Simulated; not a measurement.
## ZrSi3O8: single-point calculation

- system: ZrSi3O8 (12 atoms in the cell)
- method: DFT PBE, scalar-relativistic, plane waves, PAW, no spin polarisation

The structure was made by a generator, so it may or may not be a known phase. Figures and captions count atoms from 1; the log counts them from 0 in places.

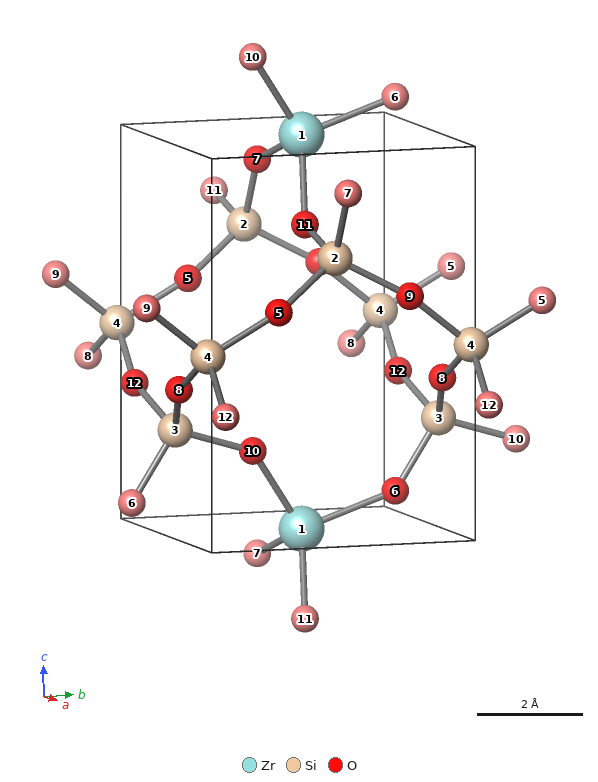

Fig. 1: The structure (ball-and-stick view of the cell of the calculation, seen slightly off an axis; neighbours outside the cell are drawn fainter; atoms are numbered from 1 in the order of the input). An atom can appear more than once, as a periodic image. Near neighbours in the periodic cell (some may lie outside the picture): Zr has 4 O at 1.95 to 1.96 Å; Si has 4 O at 1.63 to 1.64 Å; O has 2 Si at 1.63 Å; O has 1 Si at 1.63 to 1.64 Å and 1 Zr at 1.95 to 1.96 Å.

## Input
```yaml
crystal:
  lattice:
    - [3.7632118877, -3.8309161048, -0.0003043822]
    - [3.7632118877, 3.8309161048, -0.0003043822]
    - [-0.0038859409, 0.0, 7.6155906323]
  atoms:
    - { symbol: Zr, position: [0.4798894951, 0.5201105049, 0.0] }
    - { symbol: Si, position: [0.9751639082, 0.4760642587, 0.7303488775] }
    - { symbol: Si, position: [0.5239357413, 0.0248360918, 0.2696511225] }
    - { symbol: Si, position: [0.0230690504, 0.9769309496, 0.5] }
    - { symbol: O, position: [0.0420240498, 0.2398605982, 0.60579032] }
    - { symbol: O, position: [0.5316661736, 0.8576887329, 0.0902641357] }
    - { symbol: O, position: [0.1423112671, 0.4683338264, 0.9097358643] }
    - { symbol: O, position: [0.7601394018, 0.9579759502, 0.39420968] }
    - { symbol: O, position: [0.0377575338, 0.739335556, 0.6316425738] }
    - { symbol: O, position: [0.5378912653, 0.314863212, 0.2086817257] }
    - { symbol: O, position: [0.685136788, 0.4621087347, 0.7913182743] }
    - { symbol: O, position: [0.260664444, 0.9622424662, 0.3683574262] }
basis:
  ecutwfc: 420
kpoints:
  mp_grid: { grid: [4, 4, 4] }
hamiltonian:
  xc: pbe
scf:
  occupations: { method: gaussian, width: 0.02 }
output:
  forces: false
  stress: false
  eigenvalues: true
  eigenstates:
    kpoints:
      - [0.0, 0.0, 0.0]
      - [0.011978675, 0.011978675, -1.2369e-05]
      - [-0.011978675, -0.011978675, 1.2369e-05]
      - [-0.012194185, 0.012194185, 0.0]
      - [0.012194185, -0.012194185, 0.0]
      - [-9.69e-07, -9.69e-07, 0.024241178]
      - [9.69e-07, 9.69e-07, -0.024241178]
      - [-0.000152388, 0.017092793, -8.746e-06]
      - [0.000152388, -0.017092793, 8.746e-06]
      - [0.008469518, 0.008469518, 0.017132355]
      - [-0.008469518, -0.008469518, -0.017132355]
      - [-0.008623276, 0.008621906, 0.017141101]
      - [0.008623276, -0.008621906, -0.017141101]
      - [-0.000124984, 0.013955648, 0.013988509]
      - [0.000124984, -0.013955648, -0.013988509]
      - [0.0, 0.0, 0.0]
      - [0.011978675, 0.011978675, -1.2369e-05]
      - [-0.011978675, -0.011978675, 1.2369e-05]
      - [-0.012194185, 0.012194185, 0.0]
      - [0.012194185, -0.012194185, 0.0]
      - [-9.69e-07, -9.69e-07, 0.024241178]
      - [9.69e-07, 9.69e-07, -0.024241178]
      - [-0.000152388, 0.017092793, -8.746e-06]
      - [0.000152388, -0.017092793, 8.746e-06]
      - [0.008469518, 0.008469518, 0.017132355]
      - [-0.008469518, -0.008469518, -0.017132355]
      - [-0.008623276, 0.008621906, 0.017141101]
      - [0.008623276, -0.008621906, -0.017141101]
      - [-0.000124984, 0.013955648, 0.013988509]
      - [0.000124984, -0.013955648, -0.013988509]
    e_range: [-6.679639, 6.679639]
checkpoint:
  read: start.run
  write: ck
  compress: false
  write_wavefunctions: false
  write_every: 100000
```

Hardware: 4 threads of Intel Xeon (Granite Rapids), 176 GiB of memory available, shared host.

Run as:
```bash
dft run input.yaml --threads 4 --pin off --max-ram 8192MiB --backend cpu --events-out ev --progress --plain --runs-dir out
```

## Log
```
Warning: checkpoint.read: basis.xc_grid differs: saved 2, current 1 (points along each axis for each point of the dense box; where the key is left out runs that use forces, runs that use the stress, dielectric runs by a finite field, finite-displacement phonons, runs of phonons.displacement_patterns under a GGA or a meta-GGA, phonons by method: dfpt, dielectric runs by the response, runs on support functions, runs on PAW files under a meta-GGA or a hybrid on one, runs at kind: all_electron or under a hybrid on a GGA, runs under a text's formulas of a gradient, and runs on PAW files that evaluate rPW86 or Becke's exchange or LYP's correlation can take a finer level, which can go by the root key accuracy; a number is taken as typed: the saved number, typed, holds this deck to the state's level, where the deck is accepted there); the SCF iterates at this deck's level from the saved density; a trajectory continued from that state goes on on another energy surface; basis.xc_grid: 2, typed and accepted, keeps it on the saved one
Engine: dft, x86_64-unknown-linux-gnu
Pseudopotentials: kind: paw
Pseudopotential: Zr, paw, valence charge 12, recommended cutoff 420 eV (normal), Zr.paw
Pseudopotential: Si, paw, valence charge 4, recommended cutoff 420 eV (normal), Si.paw
Pseudopotential: O, paw, valence charge 6, recommended cutoff 420 eV (normal), O.paw
Functional definition: PBE
  parameter kappa = 0.804
  parameter beta = 0.06672455060314922
  exchange = pbe_x(kappa = kappa, mu = beta*pi^2/3)
  correlation = pbe_c(beta = beta)
Crystal: 12 atoms, lattice volume = 219.581 Å³
Basis set: ecut = 420 eV, 4249 PW (Γ)
Bands: 48, of which v1, the nominal top of the filled ones, is band 36 counted from 1 (35 counted from 0)
Symmetry: 2 space group operations
Space group: C2 (ITA 5), of the structure as read, at distance tolerance 6.0e-5 Å
k-points: 24 of 64 (time reversal used)
Non-local potential: Zr, projectors of the file, l = 0: 3, l = 1: 2, l = 2: 2, l = 3: 2
Non-local potential: Si, projectors of the file, l = 0: 2, l = 1: 2, l = 2: 2
Non-local potential: O, projectors of the file, l = 0: 2, l = 1: 2, l = 2: 1
PAW form: soft (Blöchl's): semilocal exchange-correlation on the pseudo side does not see the compensation charge
PAW one-centre angular grid: Zr, 590 points (default); XC on 64 Gauss nodes
PAW one-centre angular grid: Si, 110 points (default); XC on 64 Gauss nodes
PAW one-centre angular grid: O, 110 points (default); XC on 64 Gauss nodes
Initial density: read from a saved state, or passed on in memory by an earlier SCF of this step, an earlier step, the calling program or the single point that the run made first
Initial wavefunctions: pseudopotential atomic-orbital guess
Functional: x = pbe(κ = 0.804, μ = 0.2195149727645171), c = pbe(β = 0.06672455060314922)
iter 1 solved again at ethr=3.20e-7 eV; its pass at ethr=3.10e-3 eV (dr2=2.30e-4 eV) is discarded
SCF iter   1: F=—  HF=-10645.447701 eV  |F-HF|=—  |Δ(HF+E_count)|=         —  Δρ=8.64e-6  dr2=1.18e-7  ethr=3.20e-7  ⟨swp⟩=4.0  Hψ=9026  notcnv=0
eigensolver tolerance schedule: the retry pair's looser diagonalisation over-reported the residual by 1957.54 of it (diagonalisation noise at 0.25 of the residual, at the tolerance the schedule requests for it); recorded, not acted on — ethr = c·dr2/N_el stays at c = 1.0e-1
preconditioner: auto → Resta (q_TF=auto, 2.266 Å⁻¹)  ε∞=3.0  [insulator: Δε(μ)=5.180 eV  Ē_g=14.123 eV  σ=0.020 eV  W_gap=1.00  n_scr=36 (ndim 8)  ℏωp=20.0 eV  f_vac=0.311  D(μ)=0.00/eV (n_scr^D=0)  ε∞_Penn≈3.0]
SCF iter   2: F=—  HF=-10645.447864 eV  |F-HF|=—  |Δ(HF+E_count)|=   1.64e-4  Δρ=4.07e-6  dr2=2.65e-8  ethr=1.39e-10  ⟨swp⟩=4.4  Hψ=4435  notcnv=0
SCF iter   3: F=-10645.447864 eV  HF=-10645.447864 eV  |F-HF|=8.62e-9  |Δ(HF+E_count)|=   8.26e-9  Δρ=1.86e-6  dr2=6.93e-9  ethr=3.68e-11  ⟨swp⟩=1.0  Hψ=2900  notcnv=0
SCF 1 converged in 3 iterations: F = -10645.447864 eV  dr2 = 6.93e-9
  greatest PAW one-centre occupation: 0.996 electrons in one spin orbital (limit 2), on the Zr atom at site 0 (counted from 0), in its partial waves of l = 0
NSCF: frozen V_eff on 30 k-points
SCF converged after 3 iterations
Free energy (F): -10645.447864 eV
Harris-Foulkes:  -10645.447864 eV  (|F-HF|=8.62e-9)
Internal energy: -10645.447864 eV  (E = F + TS)
E sigma→0 (E₀):  -10645.447864 eV
Fermi energy:    3.196489 eV
--- Per-component energies (eV) ---
  E_band       = -603.791881
  E_kinetic    = 1888.131009
  E_local      = -6223.479499  (includes V_loc(G=0)·N_el)
  E_nonlocal   = 531.644150
  E_hartree    = 2334.297977
  E_xc         = -921.244332
  E_vxc        = -1089.136185  (∫ρ·V_xc dr)
  E_paw        = -5762.391748  (= ΣΔE_a)
  E_vpaw       = -379.569184  (= ΣTr[D̂ρ^β])
  E_aug_tail   = 0.020515  (compensation charges beyond the density's cutoff)
  E_ewald      = -2492.425936
  E_smearing   = -0.000000  (= −TS)
  E_closure    = -0.000000  (closes the sum)
  Σ components = -10645.447864   (vs F -10645.447864, Δ=0.00e0)
--- Band table (eV; the first three rows and the last of 24) ---
  k-point 0: bands = ["-46.2587", "-24.6722", "-24.6266", "-24.5959", "-18.2152", "-17.3386", "-16.6049", "-16.6006", "-16.3881", "-15.8031", "-15.4730", "-15.4358", "-8.1907", "-6.2546", "-4.7745", "-4.7664", "-3.9417", "-3.5129", "-3.2563", "-3.0371", "-1.7888", "-1.7270", "-1.7241", "-1.5880", "-1.3178", "-1.2482", "-1.1919", "-0.9285", "-0.8643", "-0.5716", "-0.5074", "0.1372", "0.1900", "0.4241", "0.5898", "0.6067", "5.7863", "6.4317", "6.6802", "7.2042", "7.6014", "7.6485", "8.8266", "9.0552", "9.9254", "10.3599", "10.3879", "10.4389"]
  k-point 1: bands = ["-46.2587", "-24.6722", "-24.6266", "-24.5959", "-18.2016", "-17.3885", "-16.6054", "-16.6006", "-16.2869", "-15.8693", "-15.4725", "-15.4361", "-8.1781", "-6.2810", "-4.7834", "-4.7701", "-3.8807", "-3.5300", "-3.2403", "-3.0317", "-1.8362", "-1.7212", "-1.6464", "-1.5833", "-1.3841", "-1.2800", "-1.2046", "-0.9511", "-0.8570", "-0.8139", "-0.1979", "0.1902", "0.2422", "0.4003", "0.5245", "0.5605", "6.0250", "6.4290", "6.6960", "7.1917", "7.5377", "7.5840", "8.0926", "9.4682", "9.7811", "10.3298", "10.5111", "10.6564"]
  k-point 2: bands = ["-46.2587", "-24.6722", "-24.6266", "-24.5959", "-18.1871", "-17.4353", "-16.6056", "-16.6006", "-16.1325", "-15.9931", "-15.4719", "-15.4365", "-8.1653", "-6.3071", "-4.7916", "-4.7739", "-3.8084", "-3.5583", "-3.2277", "-3.0227", "-1.8499", "-1.7206", "-1.6238", "-1.5532", "-1.4484", "-1.2894", "-1.1975", "-1.0541", "-0.8806", "-0.8532", "0.0905", "0.1655", "0.2829", "0.3833", "0.4402", "0.5031", "6.3739", "6.5092", "6.8118", "6.9310", "7.2169", "7.5696", "7.8402", "9.6122", "9.6565", "10.3490", "10.5413", "11.0071"]
  k-point 23: bands = ["-46.2587", "-24.6675", "-24.6350", "-24.6059", "-17.6926", "-17.3988", "-17.3944", "-16.5493", "-15.9161", "-15.8841", "-15.7871", "-15.3340", "-6.8726", "-6.3076", "-6.2333", "-4.5308", "-3.7154", "-3.5695", "-3.1612", "-2.9778", "-2.0797", "-1.8826", "-1.8327", "-1.3734", "-1.3524", "-1.3400", "-0.9930", "-0.7405", "-0.7383", "-0.6767", "-0.4026", "-0.1903", "-0.0162", "0.0282", "0.2257", "0.3608", "6.3095", "6.3987", "7.0999", "7.5783", "7.7498", "9.3946", "9.5204", "9.6378", "9.6777", "9.7800", "9.8263", "10.0626"]
```

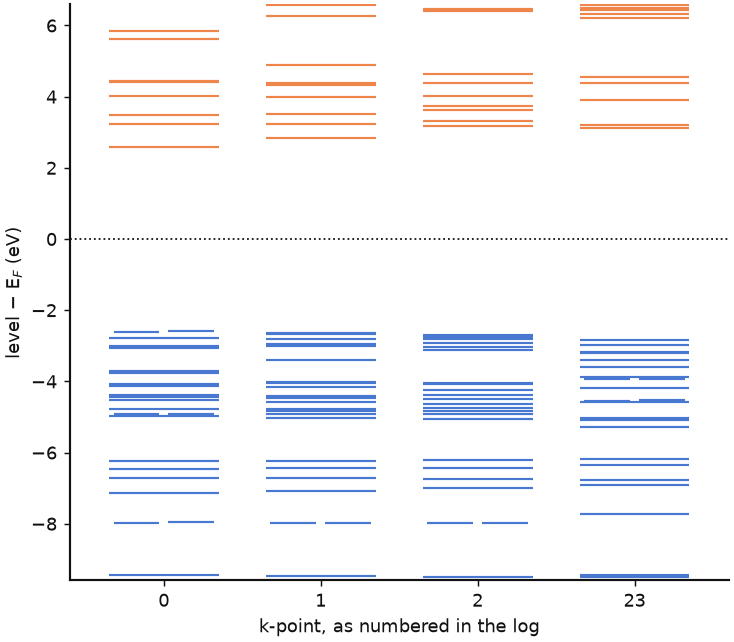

Fig. 2: Kohn–Sham levels near the Fermi level (dotted) at the few k-points that the log prints; levels within 0.02 eV of each other stand side by side. Among these points the highest filled and lowest empty levels are 5.18 eV apart, which is the gap on the mesh.

## Summary

- outcome: converged
- space group (tolerance 0.01 Å): C2 (5)
- electrons treated: 72
- free energy: −10645.4479 eV
- Fermi energy: 3.196 eV
- gap on the k-point mesh: 5.18 eV
- wall time: 5.5 s (CPU time 21 s)
- peak memory: 0.71 GiB
